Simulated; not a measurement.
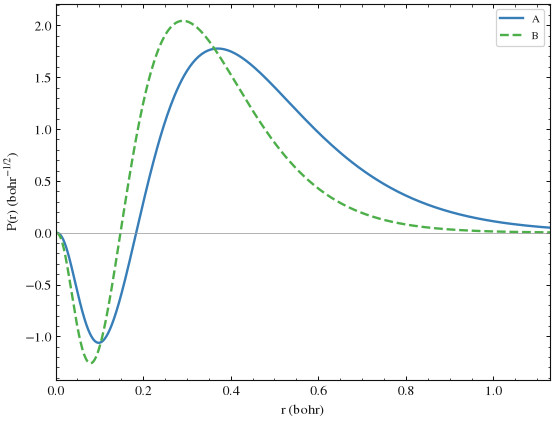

Two nuclei with the same 59 electrons, [Kr] 4d10 4f13 (high spin), were computed: Es⁴⁰⁺; Po²⁵⁺. All numbers are computed, not measured: scalar-relativistic Kohn-Sham, PBEsol, spin-polarised, spherical densities, finite nucleus (the in-house radial solver).

The plot shows P(r) = r R(r) of the 4d down orbital in both runs (large components where relativistic).

**Which curve belongs to which run?**

A is Po²⁵⁺ (⟨r⟩ = 0.403 bohr, eigenvalue −1099 eV); B is Es⁴⁰⁺ (⟨r⟩ = 0.309 bohr, eigenvalue −2286 eV). The larger nuclear charge pulls the orbital in.

Of two timed runs behind this, the shorter took 0.21 s of wall time and the longer 0.23 s, on one thread (processor not recorded).
